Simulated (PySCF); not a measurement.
**C6H12N+: a tour of settings**

Aim: see how C6H12N+ (`C[N+]#CCC(C)C`) answers to the choice of functional, basis, grid and SCF options, and what happens with inputs that are wrong on purpose.

Programs: PySCF 2.14.0, with density-fitted response routines of our own. Each step states its level of theory. These are calculated values for one molecule in the gas phase, unless marked as measured. Atoms are numbered from 0 throughout.

## 1. Starting geometry

19 atoms, charge 1, multiplicity 1; geometry from: GFN2-xTB.

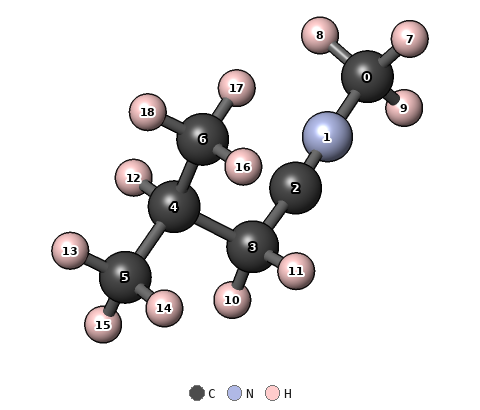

As it starts; carbon dark grey, nitrogen light blue, hydrogen pink, atoms numbered; sticks join atoms by distance.

## 2. Indirect couplings: CAM-B3LYP/6-31G*

The job: settings as JSON, then the geometry in Å.

```
{"job": {"kind": "j", "xc": "CAM-B3LYP", "basis": "6-31G*", "scf": {"guess": "huckel"}}, "charge": 1, "multiplicity": 1}
C      3.423103     0.849193    -0.638151
N      2.239068     0.400318    -0.094799
C      1.261494     0.027617     0.387658
C      0.032766    -0.416214     0.893686
C     -1.120363    -0.272573    -0.150597
C     -2.364202    -0.943577     0.417760
C     -1.375995     1.198492    -0.450712
H      3.476719     1.935678    -0.542518
H      3.465397     0.572158    -1.693558
H      4.263147     0.394858    -0.108599
H      0.132273    -1.465665     1.191102
H     -0.220855     0.167792     1.785493
H     -0.821821    -0.787839    -1.068152
H     -3.179768    -0.855622    -0.294706
H     -2.673830    -0.468337     1.345298
H     -2.196107    -2.000987     0.605122
H     -1.669295     1.732518     0.450159
H     -0.496680     1.681143    -0.872004
H     -2.184857     1.290624    -1.169944
```

Method: CAM-B3LYP/6-31G* indirect spin-spin coupling, non-relativistic, gas phase.

Launch:

```bash
OMP_NUM_THREADS=1 python probes_run.py task.json out
```

The driver reads the jobs from task.json and runs them one after another.

Output:

```text
final grid: 142704 points
cycle   1  E = -287.5713203756  dE = -1.954e+00  |g| = 3.299e+00  |ddm| = 5.576e+00
cycle   2  E = -285.6415017732  dE =  1.930e+00  |g| = 4.064e+00  |ddm| = 1.832e+01
cycle   3  E = -290.0168519858  dE = -4.375e+00  |g| = 7.506e-01  |ddm| = 1.781e+01
cycle   4  E = -290.1344463445  dE = -1.176e-01  |g| = 3.744e-01  |ddm| = 8.564e-01
cycle   5  E = -290.1637885451  dE = -2.934e-02  |g| = 8.032e-02  |ddm| = 3.069e-01
cycle   6  E = -290.1652286674  dE = -1.440e-03  |g| = 3.387e-02  |ddm| = 8.134e-02
cycle   7  E = -290.1654567939  dE = -2.281e-04  |g| = 6.237e-03  |ddm| = 2.904e-02
cycle   8  E = -290.1654653977  dE = -8.604e-06  |g| = 1.897e-03  |ddm| = 7.016e-03
cycle   9  E = -290.1654663146  dE = -9.169e-07  |g| = 2.622e-04  |ddm| = 2.224e-03
cycle  10  E = -290.1654663393  dE = -2.461e-08  |g| = 7.791e-05  |ddm| = 3.234e-04
cycle  11  E = -290.1654663426  dE = -3.351e-09  |g| = 3.147e-05  |ddm| = 1.518e-04
cycle  12  E = -290.1654663430  dE = -4.128e-10  |g| = 7.169e-06  |ddm| = 4.073e-05
converged SCF energy = -290.1654663430

Indirect spin-spin couplings (Hz)
  i      j    bonds     total        FC       PSO       DSO        SD
  0 C    1 N    1    -24.658   -25.221     0.823    -0.094    -0.166
  0 C    2 C    2      2.738     3.369    -0.419    -0.213         -
  0 C    3 C    3      0.483     0.582    -0.014    -0.085         -
  0 C    4 C    4     -0.457    -0.436     0.017    -0.037         -
  0 C    7 H    1    157.841   156.735     0.447     0.659         -
  0 C    8 H    1    157.603   156.497     0.447     0.659         -
  0 C    9 H    1    158.061   156.960     0.446     0.655         -
  0 C   10 H    4     -1.666    -1.549     0.160    -0.277         -
  0 C   11 H    4     -1.600    -1.484     0.159    -0.275         -
  1 N    2 C    1    -52.678   -44.077    -2.766    -0.061    -5.774
  1 N    3 C    2      0.088     0.018     0.170     0.053    -0.155
  1 N    4 C    3     -1.124    -1.065     0.020     0.013    -0.092
  1 N    7 H    2      4.462     4.451     0.010     0.060    -0.059
  1 N    8 H    2      4.361     4.348     0.018     0.059    -0.065
  1 N    9 H    2      4.593     4.580     0.006     0.063    -0.056
  1 N   10 H    3     -3.861    -3.815    -0.233     0.161     0.026
  1 N   11 H    3     -3.817    -3.764    -0.241     0.161     0.027
  1 N   12 H    4      0.226     0.194     0.068     0.011    -0.046
  1 N   13 H    5     -0.353    -0.362    -0.076     0.094    -0.010
  1 N   17 H    5     -0.185    -0.206     0.154    -0.092    -0.041
  2 C    3 C    1     83.675    86.028    -2.628     0.275         -
  2 C    4 C    2     -2.173    -2.102    -0.138     0.067         -
  2 C    5 C    3      6.947     6.898     0.094    -0.045         -
  2 C    6 C    3      0.674     0.639    -0.007     0.043         -
  2 C    7 H    3      7.872     7.922     0.473    -0.523         -
  2 C    8 H    3      8.122     8.152     0.504    -0.534         -
  2 C    9 H    3      7.450     7.512     0.458    -0.520         -
  2 C   10 H    2     -6.752    -6.537    -0.222     0.006         -
  2 C   11 H    2     -6.503    -6.285    -0.232     0.013         -
  2 C   12 H    3      2.452     2.326    -0.102     0.227         -
  2 C   13 H    4      3.055     3.093     0.217    -0.256         -
  2 C   14 H    4     -0.239    -0.242     0.172    -0.170         -
  2 C   15 H    4     -0.153    -0.163     0.142    -0.131         -
  2 C   18 H    4     -0.283    -0.225     0.167    -0.225         -
  3 C    4 C    1     39.748    39.529    -0.036     0.254         -
  3 C    5 C    2      2.853     2.910    -0.087     0.030         -
  3 C    6 C    2     -1.025    -0.896    -0.151     0.022         -
  3 C    7 H    4     -1.733    -1.629     0.140    -0.244         -
  3 C    8 H    4     -1.770    -1.671     0.144    -0.244         -
  3 C    9 H    4     -1.808    -1.705     0.140    -0.243         -
  3 C   10 H    1    160.536   158.934     0.637     0.965         -
  3 C   11 H    1    163.140   161.579     0.573     0.988         -
  3 C   12 H    2     -0.990    -1.022     0.046    -0.014         -
  3 C   13 H    3     13.351    13.473     0.270    -0.392         -
  3 C   14 H    3      3.175     3.114    -0.044     0.105         -
  3 C   15 H    3      2.267     2.210    -0.036     0.093         -
  3 C   16 H    3      2.847     2.833    -0.066     0.080         -
  3 C   17 H    3      1.867     1.848    -0.023     0.042         -
  3 C   18 H    3     10.522    10.662     0.263    -0.402         -
  4 C    5 C    1     47.830    47.981    -0.358     0.207         -
  4 C    6 C    1     46.366    46.435    -0.280     0.211         -
  4 C    7 H    5      0.214     0.265     0.068    -0.119         -
  4 C    8 H    5      1.709     1.738     0.027    -0.056         -
  4 C    9 H    5      2.071     2.142     0.113    -0.184         -
  4 C   10 H    2     -4.148    -4.322     0.186    -0.012         -
  4 C   11 H    2     -4.473    -4.662     0.180     0.010         -
  4 C   12 H    1    155.428   154.031     0.306     1.091         -
  4 C   13 H    2     -0.921    -0.974     0.137    -0.085         -
  4 C   14 H    2     -3.486    -3.424     0.038    -0.101         -
  4 C   15 H    2     -2.888    -2.809     0.039    -0.118         -
  4 C   16 H    2     -3.430    -3.384     0.041    -0.087         -
  4 C   17 H    2     -2.680    -2.625     0.030    -0.084         -
  4 C   18 H    2     -1.429    -1.486     0.140    -0.083         -
  5 C    6 C    2     -0.933    -0.813    -0.119    -0.001         -
  5 C   10 H    3      2.263     2.202    -0.035     0.097         -
  5 C   11 H    3      1.631     1.612    -0.005     0.024         -
  5 C   12 H    2     -3.191    -3.147     0.093    -0.137         -
  5 C   13 H    1    145.294   143.782     0.820     0.692         -
  5 C   14 H    1    143.506   141.927     0.853     0.726         -
  5 C   15 H    1    142.156   140.562     0.895     0.700         -
  5 C   16 H    3      2.495     2.489     0.003     0.003         -
  5 C   17 H    3      8.562     8.741     0.265    -0.444         -
  5 C   18 H    3      1.994     1.980     0.013     0.001         -
  6 C    9 H    6     -0.166    -0.095     0.111    -0.182         -
  6 C   10 H    3      5.933     6.093     0.274    -0.434         -
  6 C   11 H    3      2.651     2.600    -0.028     0.079         -
  6 C   12 H    2     -2.335    -2.300     0.093    -0.129         -
  6 C   13 H    3      2.170     2.150     0.008     0.011         -
  6 C   14 H    3      2.512     2.507     0.005    -0.000         -
  6 C   15 H    3      8.722     8.900     0.276    -0.454         -
  6 C   16 H    1    142.415   140.813     0.847     0.755         -
  6 C   17 H    1    135.984   134.202     1.006     0.776         -
  6 C   18 H    1    146.093   144.597     0.784     0.711         -
  7 H    8 H    2    -20.433   -19.160     1.524    -2.797         -
  7 H    9 H    2    -20.489   -19.214     1.526    -2.801         -
  7 H   10 H    5      6.674     7.162     0.667    -1.156         -
  7 H   11 H    5      5.585     5.874     0.291    -0.580         -
  7 H   12 H    6     -0.323    -0.093     0.271    -0.502         -
  7 H   13 H    7     -0.238    -0.014     0.361    -0.585         -
  7 H   14 H    7     -0.162     0.035     0.314    -0.511         -
  7 H   15 H    7     -0.218     0.025     0.388    -0.632         -
  7 H   17 H    7      0.341     0.109    -0.410     0.642         -
  7 H   18 H    7     -0.228    -0.025     0.249    -0.452         -
  8 H    9 H    2    -20.513   -19.239     1.525    -2.800         -
  8 H   10 H    5      0.527     0.897     0.451    -0.821         -
  8 H   11 H    5      6.105     6.595     0.671    -1.160         -
  8 H   12 H    6     -0.210    -0.249    -0.197     0.236         -
  8 H   14 H    7     -0.263    -0.023     0.385    -0.624         -
  8 H   16 H    7     -0.247     0.019     0.344    -0.610         -
  8 H   17 H    7      0.154     0.039    -0.240     0.355         -
  9 H   10 H    5      5.319     5.606     0.293    -0.580         -
  9 H   11 H    5      0.426     0.790     0.441    -0.805         -
  9 H   12 H    6     -0.516    -0.257     0.344    -0.603         -
  9 H   14 H    7     -0.244    -0.015     0.370    -0.600         -
  9 H   15 H    7     -0.208    -0.019     0.294    -0.483         -
  9 H   16 H    7     -0.251     0.045     0.425    -0.722         -
  9 H   17 H    7     -0.211     0.023     0.379    -0.612         -
  9 H   18 H    7     -0.307     0.030     0.507    -0.844         -
 10 H   11 H    2    -22.380   -21.606     1.168    -1.942         -
 10 H   12 H    3      1.962     2.186     0.068    -0.293         -
 10 H   14 H    4     -0.298    -0.121     0.023    -0.200         -
 10 H   15 H    4      0.339    -0.196    -1.079     1.614         -
 10 H   16 H    4     -0.757    -0.215     0.893    -1.435         -
 10 H   17 H    4     -0.720    -0.091     1.017    -1.646         -
 10 H   18 H    4      1.327     1.949     1.142    -1.764         -
 11 H   12 H    3      9.922    10.926     1.613    -2.617         -
 11 H   13 H    4     -0.717    -0.134     0.905    -1.488         -
 11 H   14 H    4      0.337    -0.117    -0.950     1.403         -
 11 H   15 H    4     -0.514    -0.203     0.291    -0.603         -
 11 H   16 H    4      0.303    -0.225    -1.075     1.603         -
 11 H   17 H    4     -0.354    -0.117     0.103    -0.340         -
 11 H   18 H    4     -0.369     0.213     0.900    -1.482         -
 12 H   13 H    3      2.791     3.081     0.034    -0.325         -
 12 H   14 H    3     11.154    12.299     1.615    -2.760         -
 12 H   15 H    3      2.936     3.203    -0.008    -0.258         -
 12 H   16 H    3     11.289    12.423     1.601    -2.735         -
 12 H   17 H    3      2.873     3.121    -0.051    -0.198         -
 12 H   18 H    3      2.583     2.866     0.020    -0.303         -
 13 H   14 H    2    -16.582   -15.465     1.329    -2.446         -
 13 H   15 H    2    -16.725   -15.585     1.364    -2.504         -
 13 H   16 H    4     -0.553    -0.228     0.203    -0.528         -
 13 H   17 H    4     -0.496     0.116     0.874    -1.487         -
 13 H   18 H    4      0.316    -0.088    -0.907     1.311         -
 14 H   15 H    2    -14.920   -13.797     1.376    -2.500         -
 14 H   16 H    4      0.187    -0.197    -0.885     1.268         -
 14 H   17 H    4     -0.826    -0.198     0.909    -1.537         -
 14 H   18 H    4     -0.573    -0.232     0.232    -0.574         -
 15 H   16 H    4     -0.783    -0.144     0.947    -1.586         -
 15 H   17 H    4      2.797     3.454     1.116    -1.774         -
 15 H   18 H    4     -0.465     0.161     0.905    -1.531         -
 16 H   17 H    2    -14.244   -13.190     1.255    -2.310         -
 16 H   18 H    2    -16.956   -15.861     1.273    -2.369         -
 17 H   18 H    2    -16.479   -15.402     1.275    -2.352         -
```

Run time: 30 s. Hardware: 1 thread of Arm Neoverse V2, shared host; peak memory 0.83 GiB.

The basis is not made for couplings: without tight functions at the nuclei these values are rough.

Beyond four bonds or across contacts, the largest of 1 Hz or more: H7–H10 6.7 Hz, H8–H11 6.1 Hz, H7–H11 5.6 Hz, H9–H10 5.3 Hz.

A choice of the couplings up to four bonds, sorted by the number of bonds, with means over like pairs; isotopes 13C, 1H, 15N:

| pair | bonds | J (Hz) | Fermi contact (Hz) | dihedral (°) |
| --- | --- | --- | --- | --- |
| C3–H10 | 1 | 161.8 | 160.3 | – |
| C0–H7 | 1 | 157.8 | 156.7 | – |
| C4–H12 | 1 | 155.4 | 154.0 | – |
| C5–H13 | 1 | 142.6 | 141.0 | – |
| C2–C3 | 1 | 83.7 | 86.0 | – |
| N1–C2 | 1 | -52.7 | -44.1 | – |
| C4–C5 | 1 | 47.1 | 47.2 | – |
| C3–C4 | 1 | 39.7 | 39.5 | – |
| C0–N1 | 1 | -24.7 | -25.2 | – |
| H10–H11 | 2 | -22.4 | -21.6 | – |
| H7–H8 | 2 | -20.5 | -19.2 | – |
| H13–H14 | 2 | -16.0 | -14.9 | – |
| C2–H10 | 2 | -6.6 | -6.4 | – |
| N1–H7 | 2 | 4.5 | 4.5 | – |
| C4–H10 | 2 | -4.3 | -4.5 | – |
| C5–H12 | 2 | -2.8 | -2.7 | – |
| C0–C2 | 2 | 2.7 | 3.4 | – |
| C4–H13 | 2 | -2.5 | -2.5 | – |
| C2–H7 | 3 | 7.8 | 7.9 | – |
| H10–H12 | 3 | 5.9 | 6.6 | – |
| C3–H13 | 3 | 5.7 | 5.7 | – |
| H12–H13 | 3 | 5.6 | 6.2 | – |
| C5–H16 | 3 | 4.4 | 4.5 | – |
| N1–H10 | 3 | -3.8 | -3.8 | – |
| C2–C5 | 3 | 3.8 | 3.8 | – |
| C5–H10 | 3 | 3.1 | 3.1 | – |
| C2–H12 | 3 | 2.5 | 2.3 | 54 |
| C3–H7 | 4 | -1.8 | -1.7 | – |
| C0–H10 | 4 | -1.6 | -1.5 | – |

Means hide unlike values in this fixed geometry: H10–H12 from 2.0 to 9.9 Hz; C3–H13 from 1.9 to 13.4 Hz; H12–H13 from 2.6 to 11.3 Hz. They hold only if the pairs exchange fast.

The spin-dipole term was solved for some atoms only; pairs without it lack that part.

Quadrupole couplings from the field gradients of the same density:

| atom | isotope | eQq/h (MHz) | η |
| --- | --- | --- | --- |
| N1 | 14N | 0.674 | 0.11 |

[end of part 1 of 3]
